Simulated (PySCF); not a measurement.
# C4H12OSi: what the fields show

```yaml
atoms:
  - { symbol: C, position_ang: [-1.7744, 1.0771, -0.9145] }
  - { symbol: C, position_ang: [-0.8606, -0.0673, -0.4869] }
  - { symbol: C, position_ang: [-1.5146, -0.9163, 0.5992] }
  - { symbol: C, position_ang: [0.4780, 0.4814, 0.0135] }
  - { symbol: O, position_ang: [1.3613, -0.5713, 0.2631] }
  - { symbol: Si, position_ang: [2.8802, -0.5415, 0.8136] }
  - { symbol: H, position_ang: [-1.9773, 1.7359, -0.0725] }
  - { symbol: H, position_ang: [-1.3148, 1.6631, -1.7071] }
  - { symbol: H, position_ang: [-2.7202, 0.6853, -1.2804] }
  - { symbol: H, position_ang: [-0.6516, -0.7046, -1.3528] }
  - { symbol: H, position_ang: [-0.8331, -1.7017, 0.9150] }
  - { symbol: H, position_ang: [-1.7594, -0.3007, 1.4627] }
  - { symbol: H, position_ang: [-2.4279, -1.3741, 0.2276] }
  - { symbol: H, position_ang: [0.3215, 1.0591, 0.9340] }
  - { symbol: H, position_ang: [0.9122, 1.1550, -0.7368] }
  - { symbol: H, position_ang: [3.7655, 0.1971, -0.0941] }
  - { symbol: H, position_ang: [2.9643, 0.1000, 2.1306] }
  - { symbol: H, position_ang: [3.1422, -1.9703, 0.8477] }
```

Geometry: GFN2-xTB.

All numbers below come from PBE0/pcSseg-1, SCF density, gas phase, non-relativistic (PySCF).

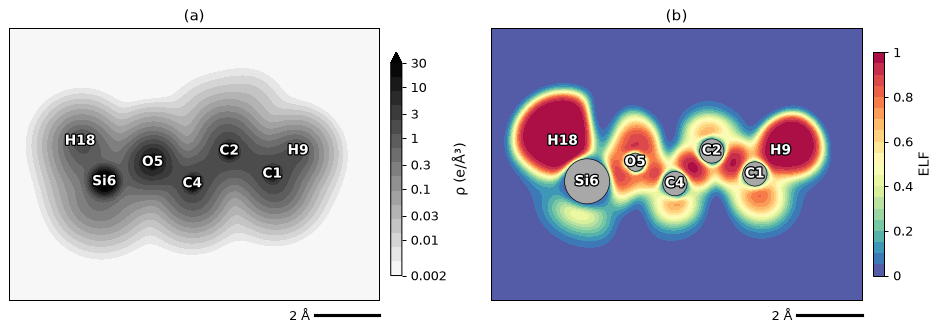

Figure 1. (a) total electron density; (b) electron localisation function on the plane of atoms C2, C4 and O5. Grey discs cover the atomic cores in the ELF map.

Q: Read the bonding off the picture.

A: The plane passes through C, O, Si and H nuclei.
C–O (1.40 Å): the density is about 2.1 e/Å³ at the midpoint, with its minimum of 1.8 e/Å³ about 0.5 Å from C; the ELF peaks at about 0.85 between the atoms: a shared but strongly polarised pair.
C–C (1.53 Å): ρ at the midpoint is about 1.6 e/Å³; the ELF peaks at about 0.95 between the atoms; a covalent bond.
Si–O (1.62 Å): the density is about 1.2 e/Å³ at the midpoint; the ELF peaks at about 0.85 between the atoms; a short, strongly polar bond.
C–H (1.09 Å): ρ is about 2 e/Å³ halfway; the ELF climbs to about 1 towards the hydrogen, as it does in any bond to H; an ordinary covalent bond to hydrogen.
Si–H (1.45 Å): the density is about 0.83 e/Å³ at the midpoint; the ELF climbs to about 1 towards the hydrogen.
The ELF also peaks beside O5, away from the bonds: lone-pair regions.

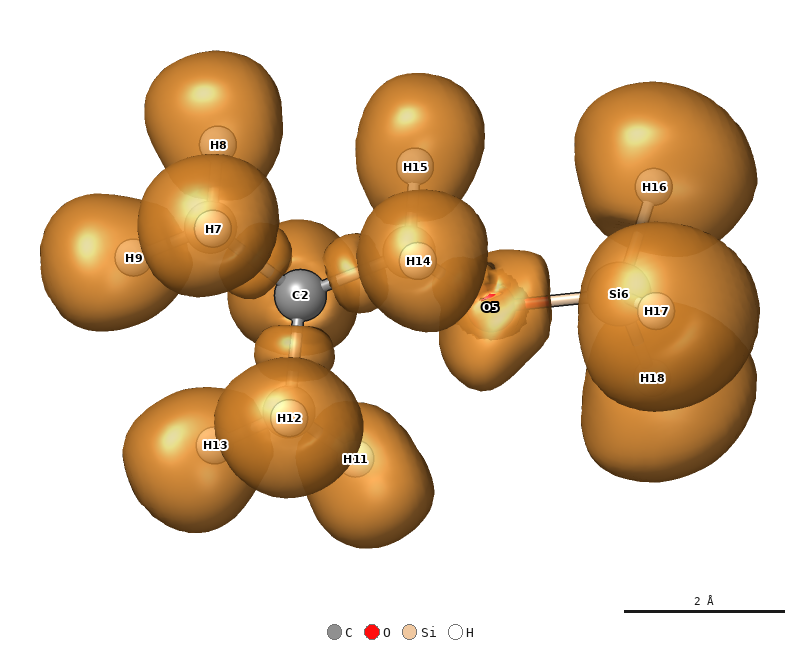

Figure 2. Isosurface of the ELF at 0.75 (orange), seen across its widest extent. Only the valence region is drawn (cores and ρ < 0.01 e/Å³ removed).

Q: Identify the bonds, lone pairs and shells in this picture.

A: At this value the surface marks out three regions between bonded C–C atoms (shared pairs), twelve regions around hydrogen nuclei and one region on O in which the atom's valence shell and bonds are merged.

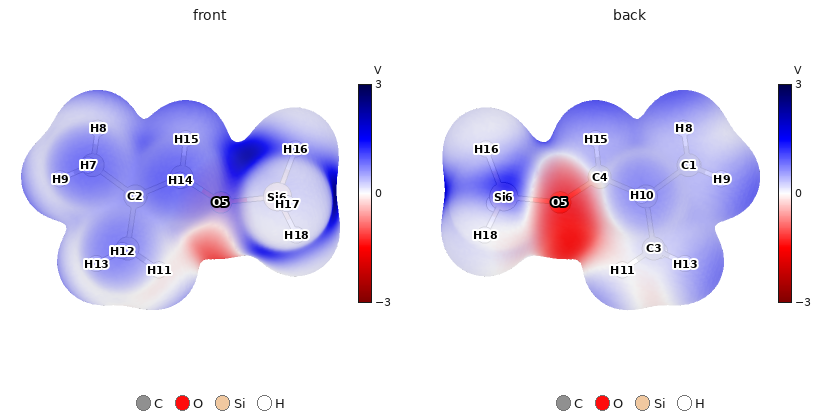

Figure 3. The molecular electrostatic potential painted on the density surface at 0.004 e/bohr³, seen from the front and from behind; red is negative and blue positive.

Q: Which sites attract a positive test charge, and which a negative one?

A: A positive charge is drawn to the negative regions and a negative charge to the positive ones. The most negative region (about −1.5 V) lies over O5, the most positive (about +2.3 V) over Si6. O5 is a likely acceptor of a hydrogen bond.

Q: What dipole moment does the calculation give?

A: Its dipole moment is 0.95 D.

The PBE0/pcSseg-1 NMR shielding run behind this (18 atoms in its input) needed 57 s of wall time on one thread of Intel Xeon Platinum 8259CL, with a peak memory of 0.77 GiB. The host was shared with other jobs, which can slow a run.
